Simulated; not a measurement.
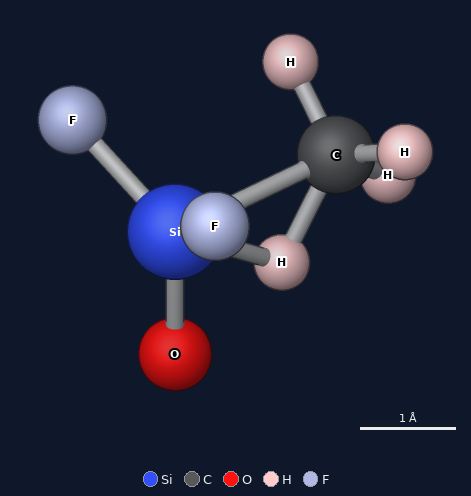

The input geometry (ball-and-stick view, seen at a tilt). Bond lengths as drawn: C–H 1.10 to 1.30 Å, C–Si 2.09 Å, F–Si 1.60 Å, H–Si 1.65 Å and O–Si 1.55 Å.

## Molecular dynamics of CH₄F₂OSi (part 1 of 3)

System: CH₄F₂OSi.
Method: RKS PBE0-D4/def2-SVP.

It belongs to a series of runs on one base structure; here: dynamics from the highest image of the converged band.

## The input
```yaml
crystal:
  periodic: [false, false, false]
  atoms:
    - { symbol: Si, position_ang: [-0.898053, -0.00277, 0.643144] }
    - { symbol: C, position_ang: [0.831272, -0.030853, -0.525692] }
    - { symbol: O, position_ang: [-1.825202, 0.443112, -0.521181] }
    - { symbol: H, position_ang: [-0.373675, 0.266272, -0.902439] }
    - { symbol: F, position_ang: [-0.483149, 0.942617, 1.868394] }
    - { symbol: F, position_ang: [-0.867525, -1.475688, 1.269762] }
    - { symbol: H, position_ang: [1.408528, 0.564212, 0.197195] }
    - { symbol: H, position_ang: [1.092811, 0.383379, -1.515481] }
    - { symbol: H, position_ang: [1.115093, -1.090282, -0.513604] }
basis:
  gaussian: { orbitals: def2-SVP }
hamiltonian:
  xc: pbe0
  dispersion: d4
md:
  timestep: 0.5
  n_steps: 200
  ensemble: nve
  temperature: 100.0
  initial_velocities: maxwell_boltzmann
  seed: 6249
```

Machine: 2 threads of Arm Neoverse V2, 24 GiB of memory available, shared host.

Command:
```bash
dft run input.yaml --threads 2 --pin off --max-ram 3072MiB --backend cpu --events-out ev --progress --plain --runs-dir out
```

## Log
```
Engine: dft, aarch64-unknown-linux-gnu
Functional definition: PBE0
  parameter a = 0.25
  parameter kappa = 0.804
  parameter beta = 0.06672455060314922
  exchange = (1 - a)*pbe_x(kappa = kappa, mu = beta*pi^2/3) + a*exact_x
  correlation = pbe_c(beta = beta)
968 factors; integrals over basis functions are off by at most 3.5e-4 eV
mean field evaluation 1: about -16433.1349 eV, gradient 6.8e1 eV
mean field evaluation 2: about -16416.5504 eV, gradient 1.1e2 eV
mean field evaluation 4: about -16441.5291 eV, gradient 3.6e0 eV
mean field evaluation 8: about -16441.5583 eV, gradient 3.6e-1 eV
mean field evaluation 16: about -16441.5586 eV, gradient 2.7e-5 eV
mean field -16441.55859235 eV, -604.2161337803 hartree, gradient 2.7e-5 eV, S^2 0.000000; 0 other end points of the search recorded, 0 dependent functions left out
the calculation of the forces begins
reference -16441.55861447 eV, -604.2161345931 hartree; 25, 25 occupied and 69, 69 virtual orbitals, 968 factors
md step     0: t =     0.00 fs  T =   100.0 K  F+E_penalty+E_count = -16441.69068950 eV  E_kin = 0.090482 eV  conserved = -16441.60020750 eV  (26 SCF iters)
these checks for a lower state are left out or cut short: starts, cluster_reference, orbital_swaps, neighbouring_geometries, increment
968 factors; integrals over basis functions are off by at most 3.6e-4 eV
mean field -16441.55666396 eV, -604.2160629132 hartree, gradient 8.1e-6 eV, S^2 0.000000; 0 other end points of the search recorded, 0 dependent functions left out
the calculation of the forces begins
reference -16441.55668607 eV, -604.2160637255 hartree; 25, 25 occupied and 69, 69 virtual orbitals, 968 factors
md step     1: t =     0.50 fs  T =    97.9 K  F+E_penalty+E_count = -16441.68878574 eV  E_kin = 0.088601 eV  conserved = -16441.60018447 eV  (25 SCF iters)
[... from here on the SCF iterations and repeated set-up lines of each step are left out, up to the last step ...]
md step     2: t =     1.00 fs  T =    92.1 K  F+E_penalty+E_count = -16441.68348286 eV  E_kin = 0.083375 eV  conserved = -16441.60010772 eV  (25 SCF iters)
md step     3: t =     1.50 fs  T =    84.0 K  F+E_penalty+E_count = -16441.67600544 eV  E_kin = 0.076005 eV  conserved = -16441.60000026 eV  (24 SCF iters)
md step     4: t =     2.00 fs  T =    75.3 K  F+E_penalty+E_count = -16441.66804605 eV  E_kin = 0.068148 eV  conserved = -16441.59989810 eV  (24 SCF iters)
md step     5: t =     2.50 fs  T =    67.8 K  F+E_penalty+E_count = -16441.66120604 eV  E_kin = 0.061370 eV  conserved = -16441.59983606 eV  (24 SCF iters)
md step     6: t =     3.00 fs  T =    62.6 K  F+E_penalty+E_count = -16441.65645963 eV  E_kin = 0.056628 eV  conserved = -16441.59983198 eV  (24 SCF iters)
md step     7: t =     3.50 fs  T =    59.7 K  F+E_penalty+E_count = -16441.65388109 eV  E_kin = 0.054003 eV  conserved = -16441.59987817 eV  (24 SCF iters)
md step     8: t =     4.00 fs  T =    58.4 K  F+E_penalty+E_count = -16441.65275957 eV  E_kin = 0.052813 eV  conserved = -16441.59994648 eV  (24 SCF iters)
md step     9: t =     4.50 fs  T =    57.5 K  F+E_penalty+E_count = -16441.65203033 eV  E_kin = 0.052028 eV  conserved = -16441.60000237 eV  (24 SCF iters)
md step    10: t =     5.00 fs  T =    56.1 K  F+E_penalty+E_count = -16441.65080793 eV  E_kin = 0.050788 eV  conserved = -16441.60002032 eV  (25 SCF iters)
md step    11: t =     5.50 fs  T =    53.9 K  F+E_penalty+E_count = -16441.64878871 eV  E_kin = 0.048797 eV  conserved = -16441.59999204 eV  (25 SCF iters)
md step    12: t =     6.00 fs  T =    51.4 K  F+E_penalty+E_count = -16441.64638924 eV  E_kin = 0.046463 eV  conserved = -16441.59992649 eV  (25 SCF iters)
md step    13: t =     6.50 fs  T =    49.5 K  F+E_penalty+E_count = -16441.64461499 eV  E_kin = 0.044771 eV  conserved = -16441.59984382 eV  (25 SCF iters)
md step    14: t =     7.00 fs  T =    49.7 K  F+E_penalty+E_count = -16441.64474778 eV  E_kin = 0.044980 eV  conserved = -16441.59976744 eV  (25 SCF iters)
md step    15: t =     7.50 fs  T =    53.3 K  F+E_penalty+E_count = -16441.64797696 eV  E_kin = 0.048261 eV  conserved = -16441.59971645 eV  (24 SCF iters)
md step    16: t =     8.00 fs  T =    61.2 K  F+E_penalty+E_count = -16441.65509498 eV  E_kin = 0.055395 eV  conserved = -16441.59970014 eV  (30 SCF iters)
md step    17: t =     8.50 fs  T =    73.6 K  F+E_penalty+E_count = -16441.66634659 eV  E_kin = 0.066631 eV  conserved = -16441.59971539 eV  (30 SCF iters)
md step    18: t =     9.00 fs  T =    90.3 K  F+E_penalty+E_count = -16441.68147678 eV  E_kin = 0.081730 eV  conserved = -16441.59974649 eV  (30 SCF iters)
md step    19: t =     9.50 fs  T =   110.7 K  F+E_penalty+E_count = -16441.69997628 eV  E_kin = 0.100208 eV  conserved = -16441.59976866 eV  (30 SCF iters)
md step    20: t =    10.00 fs  T =   134.5 K  F+E_penalty+E_count = -16441.72147805 eV  E_kin = 0.121726 eV  conserved = -16441.59975167 eV  (26 SCF iters)
md step    21: t =    10.50 fs  T =   162.0 K  F+E_penalty+E_count = -16441.74623496 eV  E_kin = 0.146569 eV  conserved = -16441.59966602 eV  (30 SCF iters)
md step    22: t =    11.00 fs  T =   194.6 K  F+E_penalty+E_count = -16441.77558618 eV  E_kin = 0.176097 eV  conserved = -16441.59948904 eV  (30 SCF iters)
md step    23: t =    11.50 fs  T =   235.5 K  F+E_penalty+E_count = -16441.81231534 eV  E_kin = 0.213105 eV  conserved = -16441.59921079 eV  (26 SCF iters)
md step    24: t =    12.00 fs  T =   289.5 K  F+E_penalty+E_count = -16441.86080929 eV  E_kin = 0.261969 eV  conserved = -16441.59883994 eV  (28 SCF iters)
md step    25: t =    12.50 fs  T =   363.1 K  F+E_penalty+E_count = -16441.92694434 eV  E_kin = 0.328536 eV  conserved = -16441.59840802 eV  (26 SCF iters)
md step    26: t =    13.00 fs  T =   463.8 K  F+E_penalty+E_count = -16442.01764177 eV  E_kin = 0.419661 eV  conserved = -16441.59798086 eV  (26 SCF iters)
md step    27: t =    13.50 fs  T =   599.3 K  F+E_penalty+E_count = -16442.13994422 eV  E_kin = 0.542262 eV  conserved = -16441.59768229 eV  (26 SCF iters, 3 dispersion substeps)
md step    28: t =    14.00 fs  T =   775.2 K  F+E_penalty+E_count = -16442.29923032 eV  E_kin = 0.701455 eV  conserved = -16441.59777513 eV  (25 SCF iters, 3 dispersion substeps)
md step    29: t =    14.50 fs  T =   991.3 K  F+E_penalty+E_count = -16442.49569655 eV  E_kin = 0.896926 eV  conserved = -16441.59877050 eV  (26 SCF iters, 3 dispersion substeps)
md step    30: t =    15.00 fs  T =  1233.2 K  F+E_penalty+E_count = -16442.71730095 eV  E_kin = 1.115830 eV  conserved = -16441.60147059 eV  (29 SCF iters, 3 dispersion substeps)
md step    31: t =    15.50 fs  T =  1462.0 K  F+E_penalty+E_count = -16442.92933848 eV  E_kin = 1.322882 eV  conserved = -16441.60645693 eV  (28 SCF iters, 3 dispersion substeps)
md step    32: t =    16.00 fs  T =  1610.8 K  F+E_penalty+E_count = -16443.06962321 eV  E_kin = 1.457507 eV  conserved = -16441.61211617 eV  (28 SCF iters, 3 dispersion substeps)
md step    33: t =    16.50 fs  T =  1619.6 K  F+E_penalty+E_count = -16443.07732062 eV  E_kin = 1.465463 eV  conserved = -16441.61185804 eV  (27 SCF iters, 3 dispersion substeps)
md step    34: t =    17.00 fs  T =  1530.7 K  F+E_penalty+E_count = -16442.98431606 eV  E_kin = 1.385005 eV  conserved = -16441.59931101 eV  (27 SCF iters, 3 dispersion substeps)
md step    35: t =    17.50 fs  T =  1536.0 K  F+E_penalty+E_count = -16442.97742439 eV  E_kin = 1.389767 eV  conserved = -16441.58765761 eV  (24 SCF iters, 3 dispersion substeps)
md step    36: t =    18.00 fs  T =  1779.7 K  F+E_penalty+E_count = -16443.20766037 eV  E_kin = 1.610266 eV  conserved = -16441.59739470 eV  (26 SCF iters, 3 dispersion substeps)
md step    37: t =    18.50 fs  T =  2133.5 K  F+E_penalty+E_count = -16443.54459999 eV  E_kin = 1.930475 eV  conserved = -16441.61412472 eV  (23 SCF iters, 3 dispersion substeps)
md step    38: t =    19.00 fs  T =  2356.4 K  F+E_penalty+E_count = -16443.75028604 eV  E_kin = 2.132146 eV  conserved = -16441.61814014 eV  (23 SCF iters, 3 dispersion substeps)
md step    39: t =    19.50 fs  T =  2359.4 K  F+E_penalty+E_count = -16443.74763810 eV  E_kin = 2.134840 eV  conserved = -16441.61279823 eV  (28 SCF iters, 3 dispersion substeps)
md step    40: t =    20.00 fs  T =  2203.1 K  F+E_penalty+E_count = -16443.59971036 eV  E_kin = 1.993388 eV  conserved = -16441.60632222 eV  (27 SCF iters, 3 dispersion substeps)
md step    41: t =    20.50 fs  T =  1984.2 K  F+E_penalty+E_count = -16443.39713751 eV  E_kin = 1.795310 eV  conserved = -16441.60182742 eV  (27 SCF iters, 3 dispersion substeps)
md step    42: t =    21.00 fs  T =  1776.7 K  F+E_penalty+E_count = -16443.20689801 eV  E_kin = 1.607556 eV  conserved = -16441.59934155 eV  (27 SCF iters, 3 dispersion substeps)
md step    43: t =    21.50 fs  T =  1624.0 K  F+E_penalty+E_count = -16443.06759036 eV  E_kin = 1.469443 eV  conserved = -16441.59814717 eV  (28 SCF iters, 3 dispersion substeps)
md step    44: t =    22.00 fs  T =  1548.0 K  F+E_penalty+E_count = -16442.99826646 eV  E_kin = 1.400624 eV  conserved = -16441.59764284 eV  (28 SCF iters, 3 dispersion substeps)
md step    45: t =    22.50 fs  T =  1557.8 K  F+E_penalty+E_count = -16443.00706578 eV  E_kin = 1.409536 eV  conserved = -16441.59752948 eV  (28 SCF iters, 3 dispersion substeps)
md step    46: t =    23.00 fs  T =  1655.6 K  F+E_penalty+E_count = -16443.09580864 eV  E_kin = 1.498008 eV  conserved = -16441.59780044 eV  (28 SCF iters, 3 dispersion substeps)
md step    47: t =    23.50 fs  T =  1836.0 K  F+E_penalty+E_count = -16443.26004796 eV  E_kin = 1.661292 eV  conserved = -16441.59875597 eV  (28 SCF iters, 3 dispersion substeps)
md step    48: t =    24.00 fs  T =  2081.4 K  F+E_penalty+E_count = -16443.48437642 eV  E_kin = 1.883315 eV  conserved = -16441.60106140 eV  (28 SCF iters, 3 dispersion substeps)
md step    49: t =    24.50 fs  T =  2350.7 K  F+E_penalty+E_count = -16443.73267174 eV  E_kin = 2.126959 eV  conserved = -16441.60571291 eV  (28 SCF iters, 3 dispersion substeps)
md step    50: t =    25.00 fs  T =  2566.0 K  F+E_penalty+E_count = -16443.93515874 eV  E_kin = 2.321766 eV  conserved = -16441.61339301 eV  (28 SCF iters, 3 dispersion substeps)
md step    51: t =    25.50 fs  T =  2611.3 K  F+E_penalty+E_count = -16443.98441149 eV  E_kin = 2.362786 eV  conserved = -16441.62162521 eV  (28 SCF iters, 3 dispersion substeps)
md step    52: t =    26.00 fs  T =  2391.3 K  F+E_penalty+E_count = -16443.78352688 eV  E_kin = 2.163656 eV  conserved = -16441.61987102 eV  (28 SCF iters, 3 dispersion substeps)
md step    53: t =    26.50 fs  T =  1990.8 K  F+E_penalty+E_count = -16443.39907878 eV  E_kin = 1.801280 eV  conserved = -16441.59779917 eV  (28 SCF iters, 3 dispersion substeps)
md step    54: t =    27.00 fs  T =  1745.9 K  F+E_penalty+E_count = -16443.15998433 eV  E_kin = 1.579748 eV  conserved = -16441.58023628 eV  (27 SCF iters, 3 dispersion substeps)
md step    55: t =    27.50 fs  T =  1879.6 K  F+E_penalty+E_count = -16443.29861654 eV  E_kin = 1.700670 eV  conserved = -16441.59794664 eV  (28 SCF iters, 3 dispersion substeps)
md step    56: t =    28.00 fs  T =  2168.3 K  F+E_penalty+E_count = -16443.58116846 eV  E_kin = 1.961904 eV  conserved = -16441.61926397 eV  (27 SCF iters, 3 dispersion substeps)
md step    57: t =    28.50 fs  T =  2285.0 K  F+E_penalty+E_count = -16443.68787701 eV  E_kin = 2.067505 eV  conserved = -16441.62037187 eV  (29 SCF iters, 3 dispersion substeps)
md step    58: t =    29.00 fs  T =  2154.4 K  F+E_penalty+E_count = -16443.56125952 eV  E_kin = 1.949322 eV  conserved = -16441.61193740 eV  (28 SCF iters, 3 dispersion substeps)
md step    59: t =    29.50 fs  T =  1876.2 K  F+E_penalty+E_count = -16443.30186499 eV  E_kin = 1.697597 eV  conserved = -16441.60426776 eV  (28 SCF iters, 3 dispersion substeps)
md step    60: t =    30.00 fs  T =  1567.1 K  F+E_penalty+E_count = -16443.01765238 eV  E_kin = 1.417977 eV  conserved = -16441.59967521 eV  (26 SCF iters, 3 dispersion substeps)
md step    61: t =    30.50 fs  T =  1304.8 K  F+E_penalty+E_count = -16442.77804196 eV  E_kin = 1.180634 eV  conserved = -16441.59740821 eV  (29 SCF iters, 3 dispersion substeps)
md step    62: t =    31.00 fs  T =  1130.1 K  F+E_penalty+E_count = -16442.61895421 eV  E_kin = 1.022497 eV  conserved = -16441.59645752 eV  (29 SCF iters, 3 dispersion substeps)
md step    63: t =    31.50 fs  T =  1060.8 K  F+E_penalty+E_count = -16442.55599607 eV  E_kin = 0.959792 eV  conserved = -16441.59620410 eV  (29 SCF iters, 3 dispersion substeps)
md step    64: t =    32.00 fs  T =  1101.8 K  F+E_penalty+E_count = -16442.59340951 eV  E_kin = 0.996944 eV  conserved = -16441.59646514 eV  (28 SCF iters, 3 dispersion substeps)
md step    65: t =    32.50 fs  T =  1248.1 K  F+E_penalty+E_count = -16442.72682687 eV  E_kin = 1.129345 eV  conserved = -16441.59748142 eV  (29 SCF iters, 3 dispersion substeps)
md step    66: t =    33.00 fs  T =  1480.6 K  F+E_penalty+E_count = -16442.93963518 eV  E_kin = 1.339675 eV  conserved = -16441.59996016 eV  (29 SCF iters, 3 dispersion substeps)
md step    67: t =    33.50 fs  T =  1754.8 K  F+E_penalty+E_count = -16443.19279482 eV  E_kin = 1.587748 eV  conserved = -16441.60504704 eV  (29 SCF iters, 3 dispersion substeps)
md step    68: t =    34.00 fs  T =  1985.6 K  F+E_penalty+E_count = -16443.41016424 eV  E_kin = 1.796648 eV  conserved = -16441.61351645 eV  (28 SCF iters, 3 dispersion substeps)
md step    69: t =    34.50 fs  T =  2047.2 K  F+E_penalty+E_count = -16443.47466201 eV  E_kin = 1.852334 eV  conserved = -16441.62232831 eV  (29 SCF iters, 3 dispersion substeps)
md step    70: t =    35.00 fs  T =  1844.0 K  F+E_penalty+E_count = -16443.28756732 eV  E_kin = 1.668510 eV  conserved = -16441.61905713 eV  (29 SCF iters, 3 dispersion substeps)
md step    71: t =    35.50 fs  T =  1495.6 K  F+E_penalty+E_count = -16442.94692884 eV  E_kin = 1.353227 eV  conserved = -16441.59370190 eV  (28 SCF iters, 3 dispersion substeps)
md step    72: t =    36.00 fs  T =  1382.4 K  F+E_penalty+E_count = -16442.82938806 eV  E_kin = 1.250796 eV  conserved = -16441.57859181 eV  (28 SCF iters, 3 dispersion substeps)
md step    73: t =    36.50 fs  T =  1693.7 K  F+E_penalty+E_count = -16443.13439984 eV  E_kin = 1.532518 eV  conserved = -16441.60188186 eV  (29 SCF iters, 3 dispersion substeps)
md step    74: t =    37.00 fs  T =  2128.4 K  F+E_penalty+E_count = -16443.54845191 eV  E_kin = 1.925795 eV  conserved = -16441.62265725 eV  (29 SCF iters, 3 dispersion substeps)
md step    75: t =    37.50 fs  T =  2346.3 K  F+E_penalty+E_count = -16443.74422129 eV  E_kin = 2.123023 eV  conserved = -16441.62119835 eV  (29 SCF iters, 3 dispersion substeps)
md step    76: t =    38.00 fs  T =  2302.1 K  F+E_penalty+E_count = -16443.69463825 eV  E_kin = 2.082983 eV  conserved = -16441.61165487 eV  (29 SCF iters, 3 dispersion substeps)
md step    77: t =    38.50 fs  T =  2114.3 K  F+E_penalty+E_count = -16443.51695791 eV  E_kin = 1.913071 eV  conserved = -16441.60388691 eV  (29 SCF iters, 3 dispersion substeps)
md step    78: t =    39.00 fs  T =  1903.4 K  F+E_penalty+E_count = -16443.32173397 eV  E_kin = 1.722274 eV  conserved = -16441.59945989 eV  (29 SCF iters, 3 dispersion substeps)
md step    79: t =    39.50 fs  T =  1745.2 K  F+E_penalty+E_count = -16443.17642404 eV  E_kin = 1.579057 eV  conserved = -16441.59736753 eV  (26 SCF iters, 3 dispersion substeps)
md step    80: t =    40.00 fs  T =  1677.5 K  F+E_penalty+E_count = -16443.11442776 eV  E_kin = 1.517848 eV  conserved = -16441.59658007 eV  (29 SCF iters, 3 dispersion substeps)
md step    81: t =    40.50 fs  T =  1715.6 K  F+E_penalty+E_count = -16443.14879802 eV  E_kin = 1.552280 eV  conserved = -16441.59651755 eV  (29 SCF iters, 3 dispersion substeps)
md step    82: t =    41.00 fs  T =  1860.8 K  F+E_penalty+E_count = -16443.28074440 eV  E_kin = 1.683714 eV  conserved = -16441.59703003 eV  (29 SCF iters, 3 dispersion substeps)
md step    83: t =    41.50 fs  T =  2103.8 K  F+E_penalty+E_count = -16443.50194405 eV  E_kin = 1.903579 eV  conserved = -16441.59836472 eV  (29 SCF iters, 3 dispersion substeps)
md step    84: t =    42.00 fs  T =  2420.0 K  F+E_penalty+E_count = -16443.79082828 eV  E_kin = 2.189645 eV  conserved = -16441.60118339 eV  (29 SCF iters, 3 dispersion substeps)
md step    85: t =    42.50 fs  T =  2759.3 K  F+E_penalty+E_count = -16444.10315098 eV  E_kin = 2.496709 eV  conserved = -16441.60644201 eV  (28 SCF iters, 3 dispersion substeps)
md step    86: t =    43.00 fs  T =  3034.5 K  F+E_penalty+E_count = -16444.36009517 eV  E_kin = 2.745686 eV  conserved = -16441.61440920 eV  (28 SCF iters, 3 dispersion substeps)
md step    87: t =    43.50 fs  T =  3127.3 K  F+E_penalty+E_count = -16444.45093828 eV  E_kin = 2.829604 eV  conserved = -16441.62133470 eV  (27 SCF iters, 3 dispersion substeps)
md step    88: t =    44.00 fs  T =  2964.4 K  F+E_penalty+E_count = -16444.29810055 eV  E_kin = 2.682271 eV  conserved = -16441.61582989 eV  (27 SCF iters, 3 dispersion substeps)
md step    89: t =    44.50 fs  T =  2673.8 K  F+E_penalty+E_count = -16444.01231753 eV  E_kin = 2.419308 eV  conserved = -16441.59300905 eV  (27 SCF iters, 3 dispersion substeps)
```

Cost: the PBE0-D4/def2-SVP dynamics run behind this (9 atoms in its input) took 5.3 min (wall time) on 2 threads of Arm Neoverse V2. The machine was shared, so the time is rough. The program was a development build.
